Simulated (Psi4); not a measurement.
# DLPNO-CCSD(T)/def2-SVP (density fitting, density fitting for correlation, pno convergence loose) run of C2H− (SMILES [C-]#C)

Aim: the energy change on altering one bond length of C2H− at DLPNO-CCSD(T)/def2-SVP (density fitting, density fitting for correlation, pno convergence loose), from 2 runs. 

Program for the calculation: Psi4 1.11.

5 further runs of the same task are left out: 1 that didn't finish, 4 set aside as unsound or not needed.

**1. The system as given**

The species is C2H− (3 atoms), meant as a singlet with charge -1. As SMILES, `[C-]#C`. The coordinates come from a PBE0-D4/def2-TZVPD relaxation.

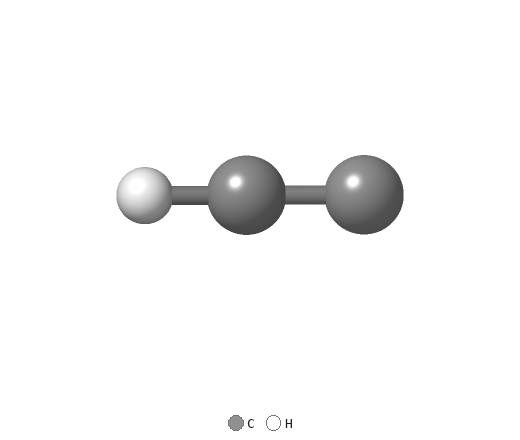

The structure, seen from a chosen angle (carbon grey, hydrogen white).

**2. The energy at DLPNO-CCSD(T)/def2-SVP (density fitting, density fitting for correlation, pno convergence loose)**

Contents of c2h.in:

```
memory 1600 MB

molecule system {
  -1 1
  C      1.18996054     1.69395050     0.84206196
  C     -0.05631384    -0.08012439    -0.03949528
  H     -1.13364670    -1.61382611    -0.80256669
  units bohr
  symmetry c1
  no_reorient
  no_com
}

set scf_type df
set freeze_core true
set pno_convergence loose

e_tot, wfn = energy("dlpno-ccsd(t)/def2-SVP", return_wfn=True)
print_variables()
```

The run is started by

```sh
$ psi4 -i c2h.in -o c2h.out -n 1
```

c2h.out:

```text
[...]
  Running in c1 symmetry.
[...]
  Nuclear repulsion =   19.721480025166684
[...]
  Multiplicity = 1
[...]
  Nalpha       = 7
  Nbeta        = 7
[...]
    Number of basis functions: 33
[...]
   @DF-RHF iter   1:   -76.04313555445121   -8.81499e-01   1.08890e-02 ADIIS/DIIS
[...]
    Orbital Energies [Eh]
    ---------------------
    Doubly Occupied:
       1A    -10.931954     2A    -10.928973     3A     -0.697293
       4A     -0.443870     5A     -0.137994     6A     -0.102452
       7A     -0.102452
[...]
  @DF-RHF Final Energy:   -76.13179254258876
   => Energetics <=
    Nuclear Repulsion Energy =             19.7214800251666844
    One-Electron Energy =                -145.0165656369980809
    Two-Electron Energy =                  49.1632930692426484
    Total Energy =                        -76.1317925425887552
[...]
 Multipole Moments:
 ------------------------------------------------------------------------------------
     Multipole            Electronic (a.u.)      Nuclear  (a.u.)        Total (a.u.)
 ------------------------------------------------------------------------------------
 L = 1.  Multiply by 2.5417464519 to convert [e a0] to [Debye]
 Dipole X            :         -6.7643713            5.6682335           -1.0961378
 Dipole Y            :         -9.6295587            8.0691306           -1.5604281
 Dipole Z            :         -4.7888332            4.0128334           -0.7759998
 Magnitude           :                                                    2.0587933
[...]
   * WARNING: This answer will likely vary from one obtained by a energy('dlpno-mp2') call
                due to lack of a semi-canonical MP2 prescreening step in DLPNO-MP2, as well
[...]
  @LCCSD(T) iter   4:  -0.011720813929 -4.592e-08  3.845e-08        0
[...]
  "DLPNO PNO TRUNCATION ERROR"      =>      -0.000158264546
  "DLPNO SC-LMP2 PAIR ENERGY"       =>       0.000000000000
[...]
```

It took 4.8 s on 1 thread of Intel Xeon Platinum 8375C at 2.90GHz (Ice Lake), shared host; peak memory 0.2 GiB.

**3. The distorted shape, same level**

Contents of job.dat:

```
memory 1600 mb

molecule {
  -1 1
  C      1.484863     2.113819     1.051309
  C      0.825363     1.175019     0.584809
  H     -0.599900    -0.854000    -0.424700
  symmetry c1
  no_reorient
  no_com
}

set scf_type df
set freeze_core true
set pno_convergence loose

e_tot = energy('dlpno-ccsd(t)/def2-SVP')
```

The run is started by

```sh
$ psi4 -i job.dat -o job.out -n 1
```

job.out:

```text
[...]
  Running in c1 symmetry.
[...]
  Nuclear repulsion =   17.378504023111283
[...]
  Multiplicity = 1
[...]
  Nalpha       = 7
  Nbeta        = 7
[...]
    Number of basis functions: 33
[...]
   @DF-RHF iter   1:   -75.54589688581598   -7.22872e-01   1.51956e-02 DIIS/ADIIS
[...]
    Orbital Energies [Eh]
    ---------------------
    Doubly Occupied:
       1A    -11.072343     2A    -11.026704     3A     -0.765556
       4A     -0.251635     5A     -0.178212     6A     -0.178212
       7A     -0.131823
[...]
  @DF-RHF Final Energy:   -75.87530755700298
   => Energetics <=
    Nuclear Repulsion Energy =             17.3785040231112831
    One-Electron Energy =                -139.2986527695182417
    Two-Electron Energy =                  46.0448411894039680
    Total Energy =                        -75.8753075570029978
[...]
 Multipole Moments:
 ------------------------------------------------------------------------------------
     Multipole            Electronic (a.u.)      Nuclear  (a.u.)        Total (a.u.)
 ------------------------------------------------------------------------------------
 L = 1.  Multiply by 2.5417464519 to convert [e a0] to [Debye]
 Dipole X            :        -26.6656249           25.0605199           -1.6051051
 Dipole Y            :        -37.9612902           35.6761924           -2.2850978
 Dipole Z            :        -18.8856823           17.7483229           -1.1373594
 Magnitude           :                                                    3.0152315
[...]
   * WARNING: This answer will likely vary from one obtained by a energy('dlpno-mp2') call
                due to lack of a semi-canonical MP2 prescreening step in DLPNO-MP2, as well
[...]
    WARNING: T1 Diagnostic is greater than 0.02, CCSD results may be unreliable!
[...]
  @LCCSD(T) iter   4:  -0.035279933497 -6.719e-07  1.957e-07        0
[...]
```

It took 4.8 s on 1 thread of Intel Xeon Platinum 8375C at 2.90GHz (Ice Lake), shared host; peak memory 0.2 GiB.

**4. What came out**

Level: DLPNO-CCSD(T)/def2-SVP (density fitting, density fitting for correlation, pno convergence loose), 2 core orbitals frozen.

| quantity | value |
| --- | --- |
| first shape: total energy | -76.40866 Eh |
| first shape: HOMO energy (Hartree–Fock orbitals) | -2.79 eV |
| first shape: LUMO energy (Hartree–Fock orbitals) | 11.04 eV |
| first shape: HOMO–LUMO gap (to an unbound level, set by the basis) | 13.83 eV |
| first shape: correlation energy (2 core orbitals frozen) | -276.9 mEh |
| first shape: (T) correction | -11.72 mEh |
| first shape: T1 diagnostic | 0.016 |
| distorted shape: total energy | -76.25000 Eh |
| distorted shape: HOMO energy (Hartree–Fock orbitals) | -3.59 eV |
| distorted shape: LUMO energy (Hartree–Fock orbitals) | 3.82 eV |
| distorted shape: HOMO–LUMO gap (to an unbound level, set by the basis) | 7.41 eV |
| distorted shape: correlation energy (2 core orbitals frozen) | -374.7 mEh |
| distorted shape: (T) correction | -35.28 mEh |
| distorted shape: T1 diagnostic | 0.058 |
| energy change with the C2–H3 bond stretched from 1.071 to 2.677 Å | 4.317 eV |

What this shows: With the C2–H3 bond stretched from 1.071 to 2.677 Å the energy rises by 4.32 eV (417 kJ/mol). The first shape isn't relaxed at this level, so the change isn't measured from a minimum. The triples (first shape) make up 4.2 % of the correlation energy. The T1 diagnostic (distorted shape) of 0.058 is above the customary mark for such species, so a single reference may not serve. The triples (distorted shape) make up 9.4 % of the correlation energy.
